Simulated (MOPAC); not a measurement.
# Run report: ZnB2H2O, frequency calculation

System: ZnB2H2O.
Method: PM7-HH, closed shell, dispersion built in (MOPAC 23.2.5).

The geometry was optimised with PM7-HH.

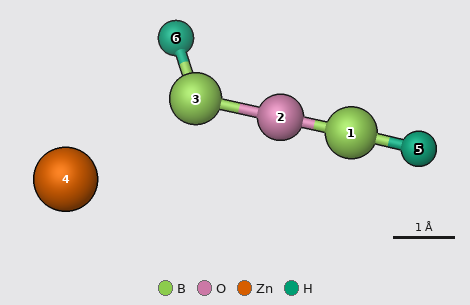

Fig. 1: The input geometry (ball-and-stick view, seen at a tilt; atoms are numbered from 1 in the order of the input). Sticks mark near contacts. Bond lengths as drawn: B–H 1.14 to 1.20 Å and B–O 1.19 to 1.43 Å.

## Key numbers

- outcome: converged
- heat of formation: 7.71 kcal/mol
- basis functions: 18
- zero-point energy: 0.025790 hartree
- wavenumbers, lowest and highest: 89 and 2794 cm⁻¹
- hardware: 1 thread of Arm Neoverse V2, 24 GiB of memory available, shared host
- peak memory: 0.087 GiB

MOPAC's energies along a path are heats of formation.

## The input (input.mop)
```
PM7-HH THERMO(298,398,100) FORCE AUX(PRECISION=6) THREADS=1
B2H2OZn frequencies

B 0.114223 1 2.035624 1 -0.541862 1
O 0.184899 1 0.932150 1 -0.099138 1
B 0.271411 1 -0.390862 1 0.433731 1
Zn -0.981929 1 -2.641913 1 -0.315863 1
H 0.030463 1 3.084908 1 -0.982394 1
H 1.004848 1 -0.582152 1 1.363545 1
```

Launched with:
```bash
mopac input.mop
```

## What the program printed
```
MOPAC v23.2.5
PM7-HH CALCULATION RESULTS

 *  PM7        - The PM7 Hamiltonian to be used
 *  FORCE      - FORCE CALCULATION SPECIFIED
 *  THREADS=1  - MULTI-THREADING NOT USED
 *  AUX        - OUTPUT AUXILIARY INFORMATION
 *  THERMO     - THERMODYNAMIC QUANTITIES TO BE CALCULATED
PM7-HH THERMO(298,398,100) FORCE AUX(PRECISION=6) THREADS=1
 B2H2OZn frequencies

   ATOM   CHEMICAL          X               Y               Z
  NUMBER   SYMBOL      (ANGSTROMS)     (ANGSTROMS)     (ANGSTROMS)

     1       B          0.11422300  *   2.03562400  *  -0.54186200  *
     2       O          0.18489900  *   0.93215000  *  -0.09913800  *
     3       B          0.27141100  *  -0.39086200  *   0.43373100  *
     4      Zn         -0.98192900  *  -2.64191300  *  -0.31586300  *
     5       H          0.03046300  *   3.08490800  *  -0.98239400  *
     6       H          1.00484800  *  -0.58215200  *   1.36354500  *

          CARTESIAN COORDINATES

    NO.       ATOM           X           Y           Z

     1         B          0.1142      2.0356     -0.5419
     2         O          0.1849      0.9322     -0.0991
     3         B          0.2714     -0.3909      0.4337
     4        Zn         -0.9819     -2.6419     -0.3159
     5         H          0.0305      3.0849     -0.9824
     6         H          1.0048     -0.5822      1.3635

           Empirical Formula: H2 O B2 Zn  =     6 atoms

      MOLECULAR POINT GROUP   :   Cs

      RHF CALCULATION, NO. OF DOUBLY OCCUPIED LEVELS = 8

          HEAT OF FORMATION =       7.706683 KCALS/MOLE

          CARTESIAN COORDINATE DERIVATIVES

   NUMBER  ATOM         X            Y            Z

     1       B     -0.003308    -0.008828    -0.000951
     2       O      0.000791     0.007567     0.002822
     3       B      0.004419     0.001936    -0.004778
     4      Zn     -0.001193    -0.003919     0.000943
     5       H      0.000589     0.001438     0.000231
     6       H     -0.001300     0.001806     0.001731

 DIPOLE           X         Y         Z       TOTAL
 POINT-CHG.    -2.663    -2.098    -0.018     3.390
 HYBRID         0.872    -1.255    -0.011     1.528
 SUM           -1.790    -3.352    -0.028     3.801

          GRADIENT NORM =   0.01516

          MOLECULAR WEIGHT =  105.02

          ROTATIONAL CONSTANTS IN CM(-1)

          A =    1.06341994   B =    0.04483016   C =    0.04301672

           PRINCIPAL MOMENTS OF INERTIA IN UNITS OF 10**(-40)*GRAM-CM**2

          A =       26.3233   B =      624.4179   C =      650.7412

          ORIENTATION OF MOLECULE IN FORCE CALCULATION

    NO.       ATOM         X         Y         Z

     1          B      -3.1805    1.2638    0.0108
     2          O      -1.9895    1.2638    0.0108
     3          B      -0.5606    1.2664    0.0108
     4         Zn       1.1719   -0.7825   -0.0067
     5          H      -4.3214    1.2396    0.0106
     6          H       0.0058    2.3239    0.0199

    FIRST DERIVATIVES WILL BE USED IN THE CALCULATION OF SECOND DERIVATIVES

          ESTIMATED TIME TO COMPLETE CALCULATION =        0.00 SECONDS

    FOR POINT-GROUP Cs   THERE ARE   2 UNIQUE SYMMETRY FUNCTIONS.

 STEP:   1 TIME =     0.01 SECS, INTEGRAL =      0.01 TIME LEFT: 172799.99
 STEP:   2 TIME =     0.00 SECS, INTEGRAL =      0.01 TIME LEFT: 172799.99
 STEP:   3 TIME =     0.01 SECS, INTEGRAL =      0.02 TIME LEFT: 172799.98
 STEP:   4 TIME =     0.00 SECS, INTEGRAL =      0.02 TIME LEFT: 172799.98
 STEP:   5 TIME =     0.00 SECS, INTEGRAL =      0.02 TIME LEFT: 172799.98
 STEP:   6 TIME =     0.01 SECS, INTEGRAL =      0.02 TIME LEFT: 172799.98
 STEP:   7 TIME =     0.00 SECS, INTEGRAL =      0.02 TIME LEFT: 172799.98
 STEP:   8 TIME =     0.01 SECS, INTEGRAL =      0.03 TIME LEFT: 172799.97
 STEP:   9 TIME =     0.00 SECS, INTEGRAL =      0.03 TIME LEFT: 172799.97
 STEP:  10 TIME =     0.01 SECS, INTEGRAL =      0.04 TIME LEFT: 172799.96
 STEP:  11 TIME =     0.00 SECS, INTEGRAL =      0.04 TIME LEFT: 172799.96
 STEP:  12 TIME =     0.00 SECS, INTEGRAL =      0.04 TIME LEFT: 172799.96
 STEP:  13 TIME =     0.00 SECS, INTEGRAL =      0.04 TIME LEFT: 172799.96
 STEP:  14 TIME =     0.00 SECS, INTEGRAL =      0.04 TIME LEFT: 172799.96
 STEP:  15 TIME =     0.01 SECS, INTEGRAL =      0.05 TIME LEFT: 172799.95
 STEP:  16 TIME =     0.00 SECS, INTEGRAL =      0.05 TIME LEFT: 172799.95
 STEP:  17 TIME =     0.00 SECS, INTEGRAL =      0.05 TIME LEFT: 172799.95
 STEP:  18 TIME =     0.00 SECS, INTEGRAL =      0.05 TIME LEFT: 172799.95

(To convert to Hartree/Bohr^2, multiply by (10^(-21) x N x a0^2)/(4.184 x 627.51) =  0.0642)

           FORCE MATRIX IN MILLIDYNES/ANGSTROM

                  B  1       O  2       B  3      Zn  4       H  5       H  6
 ------------------------------------------------------------------------------
     B    1  14.480388
     O    2   9.434051  12.372933
     B    3   1.033469   2.687383   6.105166
    Zn    4   0.052101   0.125256   0.766447   0.831450
     H    5   4.055673   0.184820   0.102610   0.006334   4.167988
     H    6   0.108718   0.348266   3.319339   0.079296   0.013830   3.501050

          HEAT OF FORMATION =       7.706683 KCALS/MOLE

          ZERO POINT ENERGY      16.184 KCAL/MOL

           NORMAL COORDINATE ANALYSIS (Total motion = 1 Angstrom)

   Root No.       1         2         3         4         5         6         7         8

                 1 A'      2 A'      1 A"      3 A'      2 A"      4 A'      3 A"      5 A'

                  88.9     210.3     240.4     342.6     549.2     624.8     643.8     778.8

   x  B    1   -0.0911   -0.0843   -0.0000   -0.0493   -0.0000    0.0021   -0.0000   -0.0580
   y  B    1    0.1818   -0.1226    0.0009    0.0415    0.0003   -0.1224    0.0010   -0.0092
   z  B    1    0.0015   -0.0010   -0.1057    0.0004   -0.0382   -0.0010   -0.1203   -0.0001
   x  O    2   -0.0920   -0.0831    0.0000   -0.0449    0.0000    0.0010    0.0000   -0.0395
   y  O    2   -0.0183    0.2672   -0.0013   -0.0712   -0.0007    0.0269   -0.0002   -0.0294
   z  O    2   -0.0002    0.0023    0.1510   -0.0006    0.0785    0.0002    0.0204   -0.0003
   x  B    3   -0.0850   -0.0745    0.0000   -0.0223   -0.0000    0.0042    0.0000    0.0556
   y  B    3   -0.1162    0.0252    0.0003    0.2688    0.0015    0.0100   -0.0003    0.0707
   z  B    3   -0.0010    0.0002   -0.0317    0.0023   -0.1744    0.0001    0.0342    0.0006
   x Zn    4    0.0538    0.0469   -0.0000    0.0278    0.0000   -0.0001   -0.0000    0.0009
   y Zn    4   -0.0098   -0.0433    0.0000   -0.0403   -0.0000   -0.0005    0.0000    0.0003
   z Zn    4   -0.0001   -0.0004   -0.0033   -0.0003    0.0051   -0.0000   -0.0008    0.0000
   x  H    5   -0.0950   -0.0798   -0.0000   -0.0503    0.0000   -0.0159    0.0000   -0.0655
   y  H    5    0.3526   -0.3527    0.0024    0.0281   -0.0005    0.7604   -0.0063    0.0596
   z  H    5    0.0030   -0.0030   -0.2848    0.0002    0.0609    0.0065    0.7382    0.0005
   x  H    6   -0.0482    0.0568   -0.0000   -0.2697    0.0000   -0.0620   -0.0000    0.6586
   y  H    6   -0.1304   -0.0361    0.0036    0.3911   -0.0055    0.0486    0.0007   -0.2722
   z  H    6   -0.0011   -0.0003   -0.4234    0.0033    0.6429    0.0004   -0.0861   -0.0023

   Root No.       9        10        11        12

                 6 A'      7 A'      8 A'      9 A'

                 922.2    1600.5    2525.4    2793.9

   x  B    1   -0.1064   -0.2753   -0.0017   -0.1031
   y  B    1    0.0024    0.0011    0.0002   -0.0016
   z  B    1    0.0000    0.0000   -0.0000   -0.0000
   x  O    2   -0.0850    0.2306    0.0052    0.0135
   y  O    2    0.0156    0.0024   -0.0025    0.0000
   z  O    2    0.0001    0.0000   -0.0000    0.0000
   x  B    3    0.2925   -0.0214   -0.0453    0.0017
   y  B    3   -0.0668   -0.0042   -0.0684   -0.0012
   z  B    3   -0.0006   -0.0000   -0.0006   -0.0000
   x Zn    4   -0.0042   -0.0001   -0.0001   -0.0000
   y Zn    4    0.0034    0.0003   -0.0001    0.0000
   z Zn    4    0.0000    0.0000   -0.0000    0.0000
   x  H    5   -0.1223   -0.4061   -0.0152    0.8696
   y  H    5   -0.0480   -0.0062   -0.0001    0.0180
   z  H    5   -0.0004   -0.0001   -0.0000    0.0002
   x  H    6   -0.2545   -0.0626    0.4418    0.0044
   y  H    6    0.2689   -0.0202    0.7786    0.0106
   z  H    6    0.0023   -0.0002    0.0066    0.0001

           MASS-WEIGHTED COORDINATE ANALYSIS (NORMAL COORDINATES)

   Root No.       1         2         3         4         5         6         7         8

                 1 A'      2 A'      1 A"      3 A'      2 A"      4 A'      3 A"      5 A'

                  88.9     210.3     240.4     342.6     549.2     624.8     643.8     778.8

   x  B    1   -0.2779   -0.1979   -0.0000   -0.1404   -0.0000    0.0080   -0.0000   -0.2306
   y  B    1    0.5547   -0.2879    0.0034    0.1183    0.0012   -0.4604    0.0039   -0.0367
   z  B    1    0.0047   -0.0025   -0.3986    0.0010   -0.1351   -0.0039   -0.4620   -0.0003
   x  O    2   -0.3413   -0.2373    0.0000   -0.1556    0.0000    0.0044    0.0000   -0.1910
   y  O    2   -0.0679    0.7630   -0.0059   -0.2468   -0.0029    0.1230   -0.0008   -0.1422
   z  O    2   -0.0006    0.0065    0.6931   -0.0021    0.3376    0.0010    0.0953   -0.0012
   x  B    3   -0.2592   -0.1748    0.0000   -0.0635   -0.0000    0.0158    0.0000    0.2213
   y  B    3   -0.3545    0.0591    0.0010    0.7656    0.0052    0.0376   -0.0011    0.2811
   z  B    3   -0.0030    0.0005   -0.1194    0.0065   -0.6163    0.0003    0.1314    0.0024
   x Zn    4    0.4038    0.2710   -0.0000    0.1944    0.0000   -0.0008   -0.0000    0.0088
   y Zn    4   -0.0735   -0.2498    0.0003   -0.2826   -0.0004   -0.0043    0.0001    0.0030
   z Zn    4   -0.0006   -0.0021   -0.0309   -0.0024    0.0442   -0.0000   -0.0077    0.0000
   x  H    5   -0.0885   -0.0572   -0.0000   -0.0437    0.0000   -0.0182    0.0000   -0.0796
   y  H    5    0.3286   -0.2528    0.0028    0.0245   -0.0006    0.8732   -0.0074    0.0724
   z  H    5    0.0028   -0.0022   -0.3280    0.0002    0.0657    0.0074    0.8659    0.0006
   x  H    6   -0.0449    0.0407   -0.0000   -0.2346    0.0000   -0.0712   -0.0000    0.7999
   y  H    6   -0.1215   -0.0259    0.0042    0.3402   -0.0059    0.0558    0.0009   -0.3306
   z  H    6   -0.0010   -0.0002   -0.4877    0.0029    0.6940    0.0005   -0.1011   -0.0028

   Root No.       9        10        11        12

                 6 A'      7 A'      8 A'      9 A'

                 922.2    1600.5    2525.4    2793.9

   x  B    1   -0.2985   -0.6662   -0.0058   -0.3614
   y  B    1    0.0068    0.0027    0.0007   -0.0056
   z  B    1    0.0001    0.0000   -0.0000   -0.0000
   x  O    2   -0.2902    0.6788    0.0220    0.0576
   y  O    2    0.0533    0.0072   -0.0105    0.0001
   z  O    2    0.0005    0.0001   -0.0001    0.0000
   x  B    3    0.8209   -0.0518   -0.1586    0.0059
   y  B    3   -0.1874   -0.0102   -0.2395   -0.0042
   z  B    3   -0.0016   -0.0001   -0.0020   -0.0000
   x Zn    4   -0.0288   -0.0008   -0.0007   -0.0000
   y Zn    4    0.0236    0.0019   -0.0011    0.0001
   z Zn    4    0.0002    0.0000   -0.0000    0.0000
   x  H    5   -0.1048   -0.3001   -0.0162    0.9303
   y  H    5   -0.0411   -0.0046   -0.0001    0.0192
   z  H    5   -0.0003   -0.0000   -0.0000    0.0002
   x  H    6   -0.2181   -0.0463    0.4725    0.0047
   y  H    6    0.2304   -0.0149    0.8326    0.0114
   z  H    6    0.0020   -0.0001    0.0071    0.0001

          DESCRIPTION OF VIBRATIONS

 VIBRATION          1    1A'         ATOM PAIR     ENERGY CONTRIBUTION    RADIAL
 FREQUENCY            88.94         O 2 -- B 3         +33.3% (531.9%)      7.5%
 TRANSITION DIPOLE   0.7035         B 3 -- Zn4         +21.3% (424.7%)      8.8%
 TRAVEL (Ang.)       0.4296         B 1 -- H 5         +19.8% (410.1%)     39.1%
 REDUCED MASS        4.1088         B 1 -- O 2         +18.3% (394.4%)      1.0%
 EFFECTIVE MASS    148.1850
 FORCE CONSTANT      0.0191

 VIBRATION          2    2A'         ATOM PAIR     ENERGY CONTRIBUTION    RADIAL
 FREQUENCY           210.26         B 1 -- O 2         +32.3% (151.8%)      0.1%
 TRANSITION DIPOLE   0.5241         O 2 -- B 3         +27.8% (140.9%)      0.8%
 TRAVEL (Ang.)       0.2014         B 1 -- H 5         +22.0% (125.4%)     95.1%
 REDUCED MASS        7.9080         B 3 -- Zn4          +9.8% ( 83.6%)     93.2%
 EFFECTIVE MASS     25.9698
 FORCE CONSTANT      0.2060

 VIBRATION          3    1A"         ATOM PAIR     ENERGY CONTRIBUTION    RADIAL
 FREQUENCY           240.37         B 1 -- O 2         +48.3% (113.8%)      0.0%
 TRANSITION DIPOLE   0.1126         O 2 -- B 3         +28.3% ( 87.1%)      0.0%
 TRAVEL (Ang.)       0.2636         B 3 -- H 6         +16.9% ( 67.2%)      0.0%
 REDUCED MASS        4.0364         B 1 -- H 5          +5.5% ( 38.4%)      0.0%
 EFFECTIVE MASS     15.6081
 FORCE CONSTANT      0.1374

 VIBRATION          4    3A'         ATOM PAIR     ENERGY CONTRIBUTION    RADIAL
 FREQUENCY           342.62         O 2 -- B 3         +43.2% (171.8%)      0.9%
 TRANSITION DIPOLE   1.1198         B 3 -- Zn4         +39.1% (163.5%)     80.2%
 TRAVEL (Ang.)       0.2019         B 3 -- H 6         +10.0% ( 82.5%)     98.8%
 REDUCED MASS        4.8289         B 1 -- H 5          +4.1% ( 53.2%)     49.4%
 EFFECTIVE MASS     25.3515
 FORCE CONSTANT      0.3340

 VIBRATION          5    2A"         ATOM PAIR     ENERGY CONTRIBUTION    RADIAL
 FREQUENCY           549.20         B 3 -- H 6         +62.0% ( 88.6%)      0.0%
 TRANSITION DIPOLE   0.3977         O 2 -- B 3         +20.7% ( 51.2%)      0.0%
 TRAVEL (Ang.)       0.2474         B 3 -- Zn4         +12.1% ( 39.1%)      0.0%
 REDUCED MASS        2.0056         B 1 -- O 2          +3.6% ( 21.4%)      0.0%
 EFFECTIVE MASS      5.3016
 FORCE CONSTANT      0.3564

 VIBRATION          6    4A'         ATOM PAIR     ENERGY CONTRIBUTION    RADIAL
 FREQUENCY           624.79         B 1 -- H 5         +92.5% ( 98.2%)      0.0%
 TRANSITION DIPOLE   0.6752         B 1 -- O 2          +5.9% ( 24.7%)      0.0%
 TRAVEL (Ang.)       0.3166         B 3 -- H 6          +0.9% (  9.9%)      7.9%
 REDUCED MASS        1.0766         O 2 -- B 3          +0.4% (  6.5%)      1.7%
 EFFECTIVE MASS      2.4346
 FORCE CONSTANT      0.2476

 VIBRATION          7    3A"         ATOM PAIR     ENERGY CONTRIBUTION    RADIAL
 FREQUENCY           643.81         B 1 -- H 5         +91.3% ( 97.0%)      0.0%
 TRANSITION DIPOLE   0.4805         B 1 -- O 2          +6.3% ( 25.5%)      0.0%
 TRAVEL (Ang.)       0.3137         B 3 -- H 6          +1.7% ( 13.2%)      0.0%
 REDUCED MASS        1.0640         B 3 -- Zn4          +0.5% (  7.1%)      0.0%
 EFFECTIVE MASS      2.4763
 FORCE CONSTANT      0.2598

 VIBRATION          8    5A'         ATOM PAIR     ENERGY CONTRIBUTION    RADIAL
 FREQUENCY           778.75         B 3 -- H 6         +53.0% ( 89.7%)     10.0%
 TRANSITION DIPOLE   0.7529         O 2 -- B 3         +19.7% ( 54.7%)     48.9%
 TRAVEL (Ang.)       0.3237         B 3 -- Zn4         +10.5% ( 39.9%)      4.6%
 REDUCED MASS        0.8264         B 1 -- H 5          +9.9% ( 38.8%)     67.8%
 EFFECTIVE MASS      4.0743
 FORCE CONSTANT      0.2953

 VIBRATION          9    6A'         ATOM PAIR     ENERGY CONTRIBUTION    RADIAL
 FREQUENCY           922.16         O 2 -- B 3         +36.5% ( 94.6%)     95.4%
 TRANSITION DIPOLE   2.2844         B 3 -- H 6         +27.5% ( 82.0%)      1.2%
 TRAVEL (Ang.)       0.1137         B 3 -- Zn4         +23.9% ( 76.4%)     65.7%
 REDUCED MASS        5.6522         B 1 -- H 5          +7.2% ( 42.0%)     93.2%
 EFFECTIVE MASS     10.7551
 FORCE CONSTANT      2.8319

 VIBRATION         10    7A'         ATOM PAIR     ENERGY CONTRIBUTION    RADIAL
 FREQUENCY          1600.46         B 1 -- O 2         +65.2% (102.9%)    100.0%
 TRANSITION DIPOLE   0.8451         B 1 -- H 5         +19.5% ( 56.2%)     99.8%
 TRAVEL (Ang.)       0.0872         O 2 -- B 3         +15.2% ( 49.6%)    100.0%
 REDUCED MASS        5.5367         B 3 -- H 6          +0.1% (  4.8%)      4.4%
 EFFECTIVE MASS     12.9824
 FORCE CONSTANT      8.3559

 VIBRATION         11    8A'         ATOM PAIR     ENERGY CONTRIBUTION    RADIAL
 FREQUENCY          2525.38         B 3 -- H 6         +98.1% ( 99.9%)     99.8%
 TRANSITION DIPOLE   1.0594         O 2 -- B 3          +1.0% ( 10.0%)     38.5%
 TRAVEL (Ang.)       0.1703         B 3 -- Zn4          +0.9% (  9.7%)      7.9%
 REDUCED MASS        0.9204
 EFFECTIVE MASS      1.4434
 FORCE CONSTANT      3.4584

 VIBRATION         12    9A'         ATOM PAIR     ENERGY CONTRIBUTION    RADIAL
 FREQUENCY          2793.93         B 1 -- H 5         +95.6% ( 99.7%)    100.0%
 TRANSITION DIPOLE   0.4854         B 1 -- O 2          +4.3% ( 21.2%)    100.0%
 TRAVEL (Ang.)       0.1602
 REDUCED MASS        0.9403
 EFFECTIVE MASS      1.8751
 FORCE CONSTANT      4.3244

      SYMMETRY NUMBER FOR POINT-GROUP Cs  =  1

          SYSTEM IS A GROUND STATE

 B2H2OZn frequencies

          MOLECULE IS NOT LINEAR

          THERE ARE 12 GENUINE VIBRATIONS IN THIS SYSTEM
          THIS THERMODYNAMICS CALCULATION IS LIMITED TO
          MOLECULES WHICH HAVE NO INTERNAL ROTATIONS

                    CALCULATED THERMODYNAMIC PROPERTIES
                                          *
   TEMP. (K)   PARTITION FUNCTION   H.O.F.    ENTHALPY  HEAT CAPACITY ENTROPY
                                   KCAL/MOL   CAL/MOLE    CAL/K/MOL  CAL/K/MOL

 298.00  VIB.     0.9927D+01                  1744.4067    11.4199    10.4149
         ROT.     0.1167D+06                   888.2803     2.9808    26.1657
         INT.     0.1158D+07                  2632.6870    14.4007    36.5806
         TRA.     0.1040D+28                  1480.4672     4.9680    39.8616
         TOT.                        7.707    4113.1541    19.3687    76.4423

 298.00  VIB.     0.9927D+01                  1744.4067    11.4199    10.4149
         ROT.     0.1167D+06                   888.2803     2.9808    26.1657
         INT.     0.1158D+07                  2632.6870    14.4007    36.5806
         TRA.     0.1040D+28                  1480.4672     4.9680    39.8616
         TOT.                        7.707    4113.1541    19.3687    76.4423

 398.00  VIB.     0.2630D+02                  3006.7192    13.6844    14.0518
         ROT.     0.1801D+06                  1186.3609     2.9808    27.0282
         INT.     0.4736D+07                  4193.0802    16.6652    41.0800
         TRA.     0.1606D+28                  1977.2682     4.9680    41.2992
         TOT.                        9.764    6170.3484    21.6333    82.3792

   *: NOTE: HEATS OF FORMATION ARE RELATIVE TO THE
            ELEMENTS IN THEIR STANDARD STATE AT 298K
              (=  Standard Enthalpy of Formation).

            Hvib:  Zero-point energy is not included.
                   frequencies of less than zero cm-1 are not included.
            Hrot = (3/2)RT
            Htra = (3/2)RT + pV = (5/2)RT

            Heat capacity is Cp, not Cv

           FORCE CONSTANT IN CARTESIAN COORDINATES (Millidynes/A)

    ATOM   CHEMICAL       X               Y               Z
   NUMBER   SYMBOL  FORCE CONSTANT  FORCE CONSTANT  FORCE CONSTANT

      1       B       14.454024        0.583535        0.657684
      2       O       12.344158        0.512546        0.624196
      3       B        4.922097        3.277540        0.765841
      4      Zn        0.374763        0.488859        0.026200
      5       H        4.158040        0.183485        0.189035
      6       H        1.108230        2.701690        0.098922

 *                    *
 * JOB ENDED NORMALLY *
 *                    *

 TOTAL JOB TIME:             0.07 SECONDS

 == MOPAC DONE ==
```

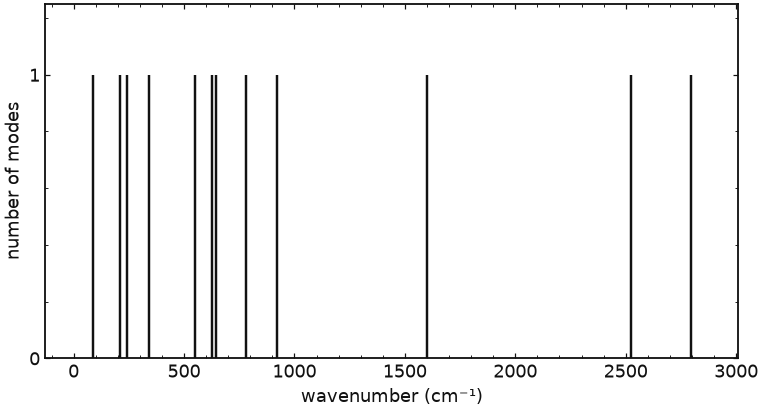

Fig. 2: Harmonic vibrational wavenumbers from the force constants; neighbouring modes closer than 12 cm⁻¹ are counted in one stick. 12 modes from 89 to 2794 cm⁻¹, none imaginary.
